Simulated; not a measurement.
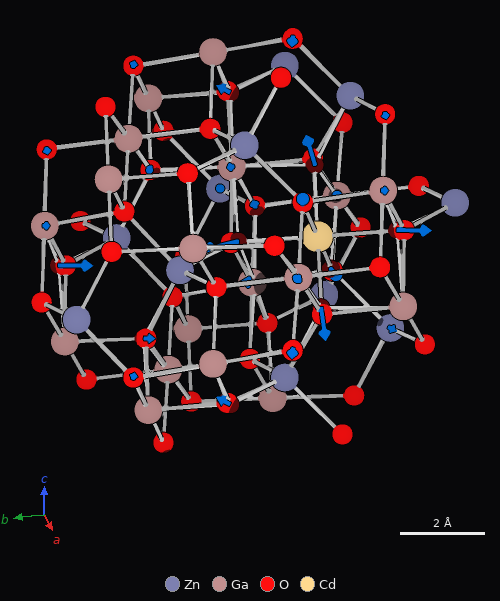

This is a relaxation of a defect cell of composition Zn8Ga15O32Cd. The starting structure is drawn faded, the final one solid; blue arrows show the displacements, 5 times their true length.

Style: ball-and-stick. Shown: the atoms within 5.8 Å of the atom that moves most (axes of the cell of the calculation (origin shifted)), from a free direction.

The atoms of the start lie slightly off their symmetric places, so part of the fall in energy undoes that.

Level of theory: DFT, PBEsol, PAW, plane waves. (plane-wave cutoff 420 eV; k-point mesh 1 × 1 × 1; mesh shifted by (0.25, 0.25, 0.25); collinear spin; atoms relaxed in a fixed cell; force threshold 0.03 eV/Å; at most 80 steps)

**Atoms of which element are displaced furthest, and by how much?**

Oxygen: up to 0.22 Å, against 0.09 Å for gallium.

**What happened in the run?**

Over 4 geometry steps the energy falls by 2.241 eV per cell of the calculation. Largest force component: 4 eV/Å at the start, 0.011 eV/Å at the end. The largest moves, 0.22 Å, are those of O atoms. Largest moves by element: O 0.22 Å, Ga 0.09 Å, Zn 0.06 Å, Cd 0.02 Å. The cell stays as it was. Among the contacts that change: Cd–O 1.952 → 2.180 Å, Cd–O 1.973 → 2.179 Å, Cd–O 1.998 → 2.182 Å, Ga–O 2.059 → 1.974 Å. Among the angles between lasting bonds that change: O–Ga–O 82.8° → 92.9°, Zn–O–Cd 122.8° → 114.5°, O–Ga–O 85.1° → 92.9°.

Limits of the set-up: the periodic images lie only 8.3 Å apart, so the values are limited by the cell's size.

The PBEsol relaxation behind this (56 atoms in its input) took 7.7 s on one NVIDIA GB300 GPU, with 8 threads of Arm Neoverse V2. The command was `dft run in.yaml --threads 8 --pin off --max-ram 118750MiB --runs-dir r --events-out ev --progress --plain --backend cuda --devices 0,`. The host was shared, and the program was a development build.
